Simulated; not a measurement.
# Resistivity from frozen vibrations: Ru(0001) with 2 thermally displaced layers, 2x2, part 2 of 2

How much do lattice vibrations at 180 K scatter the electrons of Ru? Layers with random displacements are laid between perfect leads, and the resistance is followed against their length.

unnamed code; plane-wave DFT, PBE, PAW files; ballistic transport by layer matching (Landauer), zero bias; PAW set soft_1.

So far, open channels per spin nearest the Fermi level: step 2 (with 2 displaced layers) 5.16.

## 3. With 6 displaced layers

System of this step: Ru(0001) with 6 thermally displaced layers, 2x2. The cell holds 64 atoms: 64 Ru. Its edges and angles: a = 5.412 Å, b = 5.412 Å, c = 34.255 Å, α = 90.0°, β = 90.0°, γ = 120.0°. It derives from Ru. Regions: lead, 40 atoms (40 Ru); scattering region, 24 atoms (24 Ru). The structure is stacked along c, and the current runs across the ab planes.

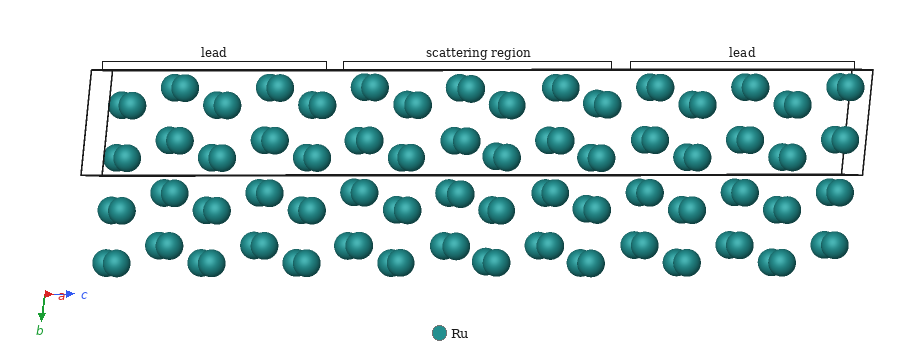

The cell of this step (ruthenium teal). 1×2×1 cells are drawn.

input.yaml reads:

```yaml
crystal:
  lattice:
    - [5.4116, 0.0, 0.0]
    - [-2.7058, 4.6865830751, 0.0]
    - [0.0, 0.0, 34.2552]
  atoms:
    - { symbol: Ru, position: [0.1666666667, 0.3333333333, 0.03125] }
    - { symbol: Ru, position: [0.1666666667, 0.8333333333, 0.03125] }
    - { symbol: Ru, position: [0.6666666667, 0.3333333333, 0.03125] }
    - { symbol: Ru, position: [0.6666666667, 0.8333333333, 0.03125] }
    - { symbol: Ru, position: [0.3333333333, 0.1666666667, 0.09375] }
    - { symbol: Ru, position: [0.3333333333, 0.6666666667, 0.09375] }
    - { symbol: Ru, position: [0.8333333333, 0.1666666667, 0.09375] }
    - { symbol: Ru, position: [0.8333333333, 0.6666666667, 0.09375] }
    - { symbol: Ru, position: [0.1666666667, 0.3333333333, 0.15625] }
    - { symbol: Ru, position: [0.1666666667, 0.8333333333, 0.15625] }
    - { symbol: Ru, position: [0.6666666667, 0.3333333333, 0.15625] }
    - { symbol: Ru, position: [0.6666666667, 0.8333333333, 0.15625] }
    - { symbol: Ru, position: [0.3333333333, 0.1666666667, 0.21875] }
    - { symbol: Ru, position: [0.3333333333, 0.6666666667, 0.21875] }
    - { symbol: Ru, position: [0.8333333333, 0.1666666667, 0.21875] }
    - { symbol: Ru, position: [0.8333333333, 0.6666666667, 0.21875] }
    - { symbol: Ru, position: [0.1666666667, 0.3333333333, 0.28125] }
    - { symbol: Ru, position: [0.1666666667, 0.8333333333, 0.28125] }
    - { symbol: Ru, position: [0.6666666667, 0.3333333333, 0.28125] }
    - { symbol: Ru, position: [0.6666666667, 0.8333333333, 0.28125] }
    - { symbol: Ru, position: [0.3280128484, 0.1628174289, 0.3434989084] }
    - { symbol: Ru, position: [0.3317293357, 0.6716297866, 0.3423357493] }
    - { symbol: Ru, position: [0.8359267981, 0.162615187, 0.3432662568] }
    - { symbol: Ru, position: [0.8252895947, 0.665732483, 0.3435305536] }
    - { symbol: Ru, position: [0.1660120124, 0.3298763455, 0.4063330749] }
    - { symbol: Ru, position: [0.1781974176, 0.8359822188, 0.4057416682] }
    - { symbol: Ru, position: [0.6715953884, 0.3324991531, 0.4067762167] }
    - { symbol: Ru, position: [0.6688370833, 0.8308005972, 0.4045396224] }
    - { symbol: Ru, position: [0.3331691596, 0.1702381663, 0.468413194] }
    - { symbol: Ru, position: [0.3389674248, 0.6730106574, 0.4682678752] }
    - { symbol: Ru, position: [0.8454915592, 0.1771702791, 0.4697061146] }
    - { symbol: Ru, position: [0.8434218942, 0.6737700661, 0.4707476885] }
    - { symbol: Ru, position: [0.1677158742, 0.3333468309, 0.5317843977] }
    - { symbol: Ru, position: [0.1565431989, 0.823274188, 0.5304684756] }
    - { symbol: Ru, position: [0.6702881798, 0.3363970621, 0.5298886724] }
    - { symbol: Ru, position: [0.6550789269, 0.8312858389, 0.531083368] }
    - { symbol: Ru, position: [0.3352314137, 0.1710147438, 0.5948388381] }
    - { symbol: Ru, position: [0.3366124133, 0.6706347176, 0.5927795702] }
    - { symbol: Ru, position: [0.8275006421, 0.1681966636, 0.5943389407] }
    - { symbol: Ru, position: [0.8393261419, 0.6705055587, 0.594444836] }
    - { symbol: Ru, position: [0.1655348273, 0.3219853093, 0.6555994748] }
    - { symbol: Ru, position: [0.171151744, 0.8371976778, 0.6549101742] }
    - { symbol: Ru, position: [0.6718250996, 0.3304912395, 0.6560440545] }
    - { symbol: Ru, position: [0.6706299691, 0.838188344, 0.6549801522] }
    - { symbol: Ru, position: [0.3333333333, 0.1666666667, 0.71875] }
    - { symbol: Ru, position: [0.3333333333, 0.6666666667, 0.71875] }
    - { symbol: Ru, position: [0.8333333333, 0.1666666667, 0.71875] }
    - { symbol: Ru, position: [0.8333333333, 0.6666666667, 0.71875] }
    - { symbol: Ru, position: [0.1666666667, 0.3333333333, 0.78125] }
    - { symbol: Ru, position: [0.1666666667, 0.8333333333, 0.78125] }
    - { symbol: Ru, position: [0.6666666667, 0.3333333333, 0.78125] }
    - { symbol: Ru, position: [0.6666666667, 0.8333333333, 0.78125] }
    - { symbol: Ru, position: [0.3333333333, 0.1666666667, 0.84375] }
    - { symbol: Ru, position: [0.3333333333, 0.6666666667, 0.84375] }
    - { symbol: Ru, position: [0.8333333333, 0.1666666667, 0.84375] }
    - { symbol: Ru, position: [0.8333333333, 0.6666666667, 0.84375] }
    - { symbol: Ru, position: [0.1666666667, 0.3333333333, 0.90625] }
    - { symbol: Ru, position: [0.1666666667, 0.8333333333, 0.90625] }
    - { symbol: Ru, position: [0.6666666667, 0.3333333333, 0.90625] }
    - { symbol: Ru, position: [0.6666666667, 0.8333333333, 0.90625] }
    - { symbol: Ru, position: [0.3333333333, 0.1666666667, 0.96875] }
    - { symbol: Ru, position: [0.3333333333, 0.6666666667, 0.96875] }
    - { symbol: Ru, position: [0.8333333333, 0.1666666667, 0.96875] }
    - { symbol: Ru, position: [0.8333333333, 0.6666666667, 0.96875] }
kpoints:
  mp_grid: { grid: [5, 5, 1] }
hamiltonian:
  xc: pbe
  pseudopotentials: { kind: paw, paw: { folder: soft_1 } }
scf:
  occupations: { method: fermi_dirac, width: 0.1 }
output:
  transmission:
    leads: [[0, 8]]
    kmesh: [10, 10]
    e_range: [-0.05, 0.05]
    de: 0.05
  write_potential: true
  write_density: true
  volumetric_format: npy
```

Started as:

```bash
> dft run input.yaml --threads 4 --pin off --max-ram 15360MiB --backend cpu --events-out ev --progress --plain --runs-dir out
```

Numbers of over 12 decimals in the logs are rounded to 6 here.

Log:

```text
[...]
Crystal: 64 atoms, lattice volume = 868.777 Å³
Basis set: ecut = 420 eV, 16909 PW (Γ)
Bands: 615, of which v1, the nominal top of the filled ones, is band 512 counted from 1 (511 counted from 0)
Symmetry: 1 space group operations
[...]
k-points: 13 of 25 (time reversal used)
[...]
SCF iter   1: F=—  HF=-376278.407748 eV  |F-HF|=—  |Δ(HF+E_count)|=         —  Δρ=1.22e-1  dr2=1.24e2  ethr=3.10e-3  ⟨swp⟩=5.0  Hψ=25917  notcnv=0  defer=1
[...]
SCF iter   9: F=-376238.839586 eV  HF=-376238.839586 eV  |F-HF|=8.03e-9  |Δ(HF+E_count)|=   4.02e-9  Δρ=7.37e-7  dr2=9.70e-9  ethr=9.77e-12  ⟨swp⟩=2.0  Hψ=13810  notcnv=0
SCF 1 converged in 9 iterations: F = -376238.839586 eV  dr2 = 9.70e-9
[...]
transmission: 329 of 3276 steps passed
transmission: 656 of 3276 steps passed
[...]
transmission: 3276 of 3276 steps passed
SCF converged after 9 iterations
Free energy (F): -376238.839586 eV
[...]
Internal energy: -376236.756627 eV  (E = F + TS)
E sigma→0 (E₀):  -376237.798107 eV
Entropy (-TS):   -2.082959 eV (-32.546 meV/atom)
Fermi energy:    23.366374 eV
[...]
--- Band table (eV; the first three rows and the last of 13) ---
  k-point 0: bands = [... 508 lower, 24.1098, 24.1197, 24.1244, 24.1317, 24.1435, 24.1493, 24.2605, 24.2718, ... 99 higher]
  k-point 1: bands = [... 508 lower, 23.5194, 23.8055, 23.8390, 23.8717, 23.8793, 23.8834, 23.8957, 23.9041, ... 99 higher]
  k-point 2: bands = [... 508 lower, 23.0572, 23.1003, 23.1417, 23.1549, 23.1988, 23.2246, 23.3487, 23.3723, ... 99 higher]
  k-point 12: bands = [... 508 lower, 23.2731, 23.2799, 23.2935, 23.3090, 23.3166, 23.4062, 23.4107, 23.4198, ... 99 higher]
--- Transmission ---
  basis      : 223 plane waves across, 63 finite elements along
  points     : 52, standing for a mesh of 10 x 10
[...]
channels       : 5.280000e0 a spin
[...]
junction   : crystal 0 to crystal 0, 0.70 to 30.67 Å
    transmission   : 4.885158e0 a spin
[...]
```

The job ended after 17 min (4 threads of Arm Neoverse V1, shared host; peak memory 10 GiB).

This step gave:

```yaml
free_energy: -376238.8396 eV
energy_at_zero_smearing: -376237.7981 eV
fermi_energy: 23.37 eV
transmission_per_spin_nearest_the_fermi_level: 4.885
open_channels_per_spin_nearest_the_fermi_level: 5.28
step_of_the_lead_s_potential: 1.1 meV
```

Per spin. Table of transmission, zone mean by energy, zero at the Fermi level:

| energy (eV) | transmission, zone mean |
| --- | --- |
| -0.0500 | 4.86 |
| 0.0000 | 4.89 |
| 0.0500 | 5.24 |

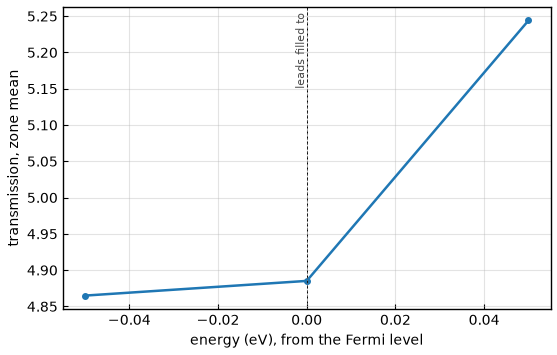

Transmission, zone mean against energy.

Over the solved energies the transmission per spin lies between 4.86 and 5.24, out of 5.5 channels of the lead on average (up to 6.06).

## 4. With 10 displaced layers

System of this step: Ru(0001) with 10 thermally displaced layers, 2x2. The cell holds 80 atoms: 80 Ru. Cell: a = 5.412 Å, b = 5.412 Å, c = 42.819 Å, α = 90.0°, β = 90.0°, γ = 120.0°. It derives from Ru. Regions: lead, 40 atoms (40 Ru); scattering region, 40 atoms (40 Ru). The structure is stacked along c, and the current runs across the ab planes.

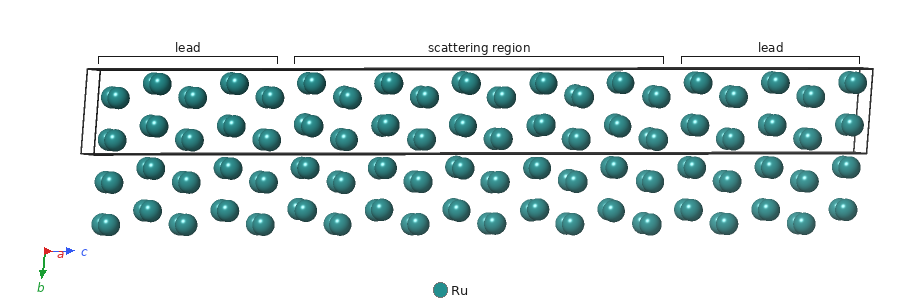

The cell of this step (ruthenium teal). 1×2×1 cells are drawn.

input.yaml reads:

```yaml
crystal:
  lattice:
    - [5.4116, 0.0, 0.0]
    - [-2.7058, 4.6865830751, 0.0]
    - [0.0, 0.0, 42.819]
  atoms:
    - { symbol: Ru, position: [0.1666666667, 0.3333333333, 0.025] }
    - { symbol: Ru, position: [0.1666666667, 0.8333333333, 0.025] }
    - { symbol: Ru, position: [0.6666666667, 0.3333333333, 0.025] }
    - { symbol: Ru, position: [0.6666666667, 0.8333333333, 0.025] }
    - { symbol: Ru, position: [0.3333333333, 0.1666666667, 0.075] }
    - { symbol: Ru, position: [0.3333333333, 0.6666666667, 0.075] }
    - { symbol: Ru, position: [0.8333333333, 0.1666666667, 0.075] }
    - { symbol: Ru, position: [0.8333333333, 0.6666666667, 0.075] }
    - { symbol: Ru, position: [0.1666666667, 0.3333333333, 0.125] }
    - { symbol: Ru, position: [0.1666666667, 0.8333333333, 0.125] }
    - { symbol: Ru, position: [0.6666666667, 0.3333333333, 0.125] }
    - { symbol: Ru, position: [0.6666666667, 0.8333333333, 0.125] }
    - { symbol: Ru, position: [0.3333333333, 0.1666666667, 0.175] }
    - { symbol: Ru, position: [0.3333333333, 0.6666666667, 0.175] }
    - { symbol: Ru, position: [0.8333333333, 0.1666666667, 0.175] }
    - { symbol: Ru, position: [0.8333333333, 0.6666666667, 0.175] }
    - { symbol: Ru, position: [0.1666666667, 0.3333333333, 0.225] }
    - { symbol: Ru, position: [0.1666666667, 0.8333333333, 0.225] }
    - { symbol: Ru, position: [0.6666666667, 0.3333333333, 0.225] }
    - { symbol: Ru, position: [0.6666666667, 0.8333333333, 0.225] }
    - { symbol: Ru, position: [0.3391358617, 0.1671672576, 0.2744536017] }
    - { symbol: Ru, position: [0.32471109, 0.6525100902, 0.2745409296] }
    - { symbol: Ru, position: [0.8320575484, 0.1620745031, 0.2747674851] }
    - { symbol: Ru, position: [0.8326668403, 0.6669800054, 0.2757234877] }
    - { symbol: Ru, position: [0.1656851901, 0.3316496517, 0.3253818236] }
    - { symbol: Ru, position: [0.1772041177, 0.8311135289, 0.3253635507] }
    - { symbol: Ru, position: [0.6621769046, 0.342047421, 0.3254674101] }
    - { symbol: Ru, position: [0.6739508367, 0.8329508297, 0.3242607906] }
    - { symbol: Ru, position: [0.3407434239, 0.1715469245, 0.3743853915] }
    - { symbol: Ru, position: [0.3265263197, 0.6695754697, 0.3748785072] }
    - { symbol: Ru, position: [0.8459953962, 0.1626885011, 0.3746253238] }
    - { symbol: Ru, position: [0.827320208, 0.6558829276, 0.3743697625] }
    - { symbol: Ru, position: [0.175464154, 0.3324824678, 0.4245687381] }
    - { symbol: Ru, position: [0.1614125796, 0.8370928308, 0.4254666404] }
    - { symbol: Ru, position: [0.6668447402, 0.3308126722, 0.4252165834] }
    - { symbol: Ru, position: [0.6666020545, 0.8289235856, 0.4254411461] }
    - { symbol: Ru, position: [0.3172945134, 0.158318295, 0.4747845655] }
    - { symbol: Ru, position: [0.328954569, 0.6591262399, 0.4752330176] }
    - { symbol: Ru, position: [0.840714637, 0.1695878873, 0.4751591596] }
    - { symbol: Ru, position: [0.8392884654, 0.6692860676, 0.4741902106] }
    - { symbol: Ru, position: [0.1697121669, 0.3416966141, 0.524193683] }
    - { symbol: Ru, position: [0.1657559983, 0.8308131737, 0.5243634368] }
    - { symbol: Ru, position: [0.6613203278, 0.3339875967, 0.5252235386] }
    - { symbol: Ru, position: [0.6637172443, 0.823968032, 0.5247953233] }
    - { symbol: Ru, position: [0.338338407, 0.1727986644, 0.5754767136] }
    - { symbol: Ru, position: [0.3415505346, 0.67377227, 0.5755840446] }
    - { symbol: Ru, position: [0.8289489618, 0.1670425677, 0.5744944851] }
    - { symbol: Ru, position: [0.8145329544, 0.6557803915, 0.5764807491] }
    - { symbol: Ru, position: [0.1531394785, 0.3188123556, 0.6245854238] }
    - { symbol: Ru, position: [0.1750481119, 0.8330421648, 0.6252892736] }
    - { symbol: Ru, position: [0.6648809929, 0.3327943008, 0.625897875] }
    - { symbol: Ru, position: [0.6708519308, 0.8327747253, 0.625632033] }
    - { symbol: Ru, position: [0.3386501012, 0.1652472385, 0.6751913802] }
    - { symbol: Ru, position: [0.3325945602, 0.662338448, 0.6758158115] }
    - { symbol: Ru, position: [0.8303903763, 0.1626546751, 0.6738120967] }
    - { symbol: Ru, position: [0.831175633, 0.6765460679, 0.6741918555] }
    - { symbol: Ru, position: [0.1678870478, 0.3309555127, 0.7253624594] }
    - { symbol: Ru, position: [0.1675310346, 0.8283057267, 0.7247931088] }
    - { symbol: Ru, position: [0.6675948707, 0.3340752016, 0.7249797905] }
    - { symbol: Ru, position: [0.6669477932, 0.8374097001, 0.72593364] }
    - { symbol: Ru, position: [0.3333333333, 0.1666666667, 0.775] }
    - { symbol: Ru, position: [0.3333333333, 0.6666666667, 0.775] }
    - { symbol: Ru, position: [0.8333333333, 0.1666666667, 0.775] }
    - { symbol: Ru, position: [0.8333333333, 0.6666666667, 0.775] }
    - { symbol: Ru, position: [0.1666666667, 0.3333333333, 0.825] }
    - { symbol: Ru, position: [0.1666666667, 0.8333333333, 0.825] }
    - { symbol: Ru, position: [0.6666666667, 0.3333333333, 0.825] }
    - { symbol: Ru, position: [0.6666666667, 0.8333333333, 0.825] }
    - { symbol: Ru, position: [0.3333333333, 0.1666666667, 0.875] }
    - { symbol: Ru, position: [0.3333333333, 0.6666666667, 0.875] }
    - { symbol: Ru, position: [0.8333333333, 0.1666666667, 0.875] }
    - { symbol: Ru, position: [0.8333333333, 0.6666666667, 0.875] }
    - { symbol: Ru, position: [0.1666666667, 0.3333333333, 0.925] }
    - { symbol: Ru, position: [0.1666666667, 0.8333333333, 0.925] }
    - { symbol: Ru, position: [0.6666666667, 0.3333333333, 0.925] }
    - { symbol: Ru, position: [0.6666666667, 0.8333333333, 0.925] }
    - { symbol: Ru, position: [0.3333333333, 0.1666666667, 0.975] }
    - { symbol: Ru, position: [0.3333333333, 0.6666666667, 0.975] }
    - { symbol: Ru, position: [0.8333333333, 0.1666666667, 0.975] }
    - { symbol: Ru, position: [0.8333333333, 0.6666666667, 0.975] }
kpoints:
  mp_grid: { grid: [5, 5, 1] }
hamiltonian:
  xc: pbe
  pseudopotentials: { kind: paw, paw: { folder: soft_1 } }
scf:
  occupations: { method: fermi_dirac, width: 0.1 }
output:
  transmission:
    leads: [[0, 8]]
    kmesh: [10, 10]
    e_range: [-0.05, 0.05]
    de: 0.05
  write_potential: true
  write_density: true
  volumetric_format: npy
```

Log:

```text
[...]
Crystal: 80 atoms, lattice volume = 1085.972 Å³
Basis set: ecut = 420 eV, 21185 PW (Γ)
Bands: 768, of which v1, the nominal top of the filled ones, is band 640 counted from 1 (639 counted from 0)
Symmetry: 1 space group operations
[...]
k-points: 13 of 25 (time reversal used)
[...]
SCF iter   1: F=—  HF=-470347.786307 eV  |F-HF|=—  |Δ(HF+E_count)|=         —  Δρ=1.22e-1  dr2=1.56e2  ethr=3.10e-3  ⟨swp⟩=5.0  Hψ=32535  notcnv=0  defer=23
[...]
SCF iter   8: F=-470298.331090 eV  HF=-470298.331090 eV  |F-HF|=8.03e-8  |Δ(HF+E_count)|=   1.33e-7  Δρ=1.80e-6  dr2=9.57e-8  ethr=7.81e-12  ⟨swp⟩=6.5  Hψ=29516  notcnv=0
SCF 1 converged in 8 iterations: F = -470298.331090 eV  dr2 = 9.57e-8
[...]
transmission: 422 of 4212 steps passed
transmission: 845 of 4212 steps passed
[...]
transmission: 4212 of 4212 steps passed
SCF converged after 8 iterations
Free energy (F): -470298.331090 eV
[...]
Internal energy: -470295.770426 eV  (E = F + TS)
E sigma→0 (E₀):  -470297.050758 eV
Entropy (-TS):   -2.560664 eV (-32.008 meV/atom)
Fermi energy:    23.359048 eV
[...]
--- Band table (eV; the first three rows and the last of 13) ---
  k-point 0: bands = [... 636 lower, 24.2374, 24.2512, 24.3766, 24.3842, 24.3984, 24.4027, 24.4064, 24.4163, ... 124 higher]
  k-point 1: bands = [... 636 lower, 23.6077, 23.6251, 23.6409, 23.8131, 23.8202, 23.8284, 23.8432, 23.8719, ... 124 higher]
  k-point 2: bands = [... 636 lower, 23.1389, 23.1470, 23.1552, 23.1765, 23.1849, 23.1953, 23.2807, 23.3009, ... 124 higher]
  k-point 12: bands = [... 636 lower, 23.1706, 23.2898, 23.3032, 23.3361, 23.3462, 23.3566, 23.3619, 23.3763, ... 124 higher]
--- Transmission ---
  basis      : 223 plane waves across, 81 finite elements along
  points     : 52, standing for a mesh of 10 x 10
[...]
channels       : 5.280000e0 a spin
[...]
junction   : crystal 0 to crystal 0, 1.44 to 39.98 Å
    transmission   : 4.585391e0 a spin
[...]
```

It took 27 min on 4 threads; peak memory 8.4 GiB; 1.7 h of CPU time.

This step gave:

```yaml
free_energy: -470298.3311 eV
energy_at_zero_smearing: -470297.0508 eV
fermi_energy: 23.36 eV
transmission_per_spin_nearest_the_fermi_level: 4.585
step_of_the_lead_s_potential: 0.7 meV
```

Per spin. The transmission, zone mean by energy, zero at the Fermi level:

| energy (eV) | transmission, zone mean |
| --- | --- |
| -0.0500 | 4.60 |
| 0.0000 | 4.59 |
| 0.0500 | 4.82 |

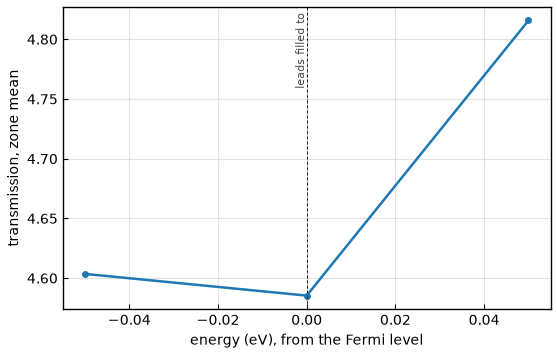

Transmission, zone mean, plotted against energy.

Over the solved energies the transmission per spin lies between 4.59 and 4.82, out of 5.44 channels of the lead on average (up to 5.88).

## 5. The fit

This step: plane-wave DFT, PBE, PAW files; ballistic transport by layer matching (Landauer), zero bias; resistivity from the slope of the area resistance; PAW set soft_1.

Numbers from this step:

```
resistivity           : 4.931 µΩ cm
intercept             : -0.005243 fΩ m²
scatter about the fit : 0.001188 fΩ m²
```

Resistance, by row:

| run | length (Å) | T | channels N | RA (fΩ m²) |
| --- | --- | --- | --- | --- |
| n2 | 4.282 | 5.193 | 5.32 | 0.01503 |
| n6 | 12.85 | 4.998 | 5.5 | 0.05977 |
| n10 | 21.41 | 4.668 | 5.44 | 0.09948 |

Table of area resistance by length of the displaced region:

| length of the displaced region (Å) | area resistance (fΩ m²) |
| --- | --- |
| 4.28 | 0.0150 |
| 12.85 | 0.0598 |
| 21.41 | 0.0995 |

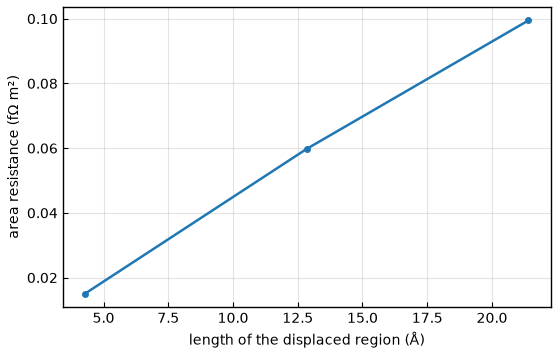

Area resistance against length of the displaced region.

The area resistance goes from 0.015 to 0.099 fΩ m² between 4.3 and 21.4 Å, a slope of 4.9 µΩ cm.

By hand from the end points: (0.09948 − 0.01503) fΩ m² / (21.41 − 4.28) Å = 4.9 µΩ cm, since 1 fΩ m² per Å is 1000 µΩ cm.

## 6. Results

```yaml
resistivity_from_the_slope: 4.93 µΩ cm
area_resistance_over_4p28_a: 0.0150 fΩ m²
area_resistance_over_12p8_a: 0.0598 fΩ m²
area_resistance_over_21p4_a: 0.0995 fΩ m²
```

In words: The slope gives 4.9 µΩ cm. The points scatter by 0.0012 fΩ m² about the line, with one random draw a length in a 2x2 cell, so the slope is a rough value. The mean square of the displacements drawn is 0.84, 0.86 and 0.90 of the nominal one at the three lengths; with each resistance scaled back by that, the slope is 5.4 µΩ cm, the value used below. The lead's own channel count moves between the runs (5.32, 5.5 and 5.44), which shifts RA and the slope too. Read with a model of isotropic scattering on a spherical Fermi surface and the lead's 1.6×10¹⁵ S/m², this slope means a mean free path near 98 Å; over these lengths the model's slope is 1.15 times its bulk resistivity, which would be 4.7 µΩ cm. This far under the Debye temperature the model doesn't describe a real metal: frozen displacements count zero-point motion as scattering and turn electrons through all angles, while in the metal the short-wave phonons freeze out.

[Logs are printed without paths, hosts, clocks, repeated set-up lines and the standing remarks that a program may print on its own settings, such as how far it seeks lower states.]

[Hosts, paths, dates, database ids (printed as entryN), source tags and the programs' standing remarks are cut or masked in the printed files.]
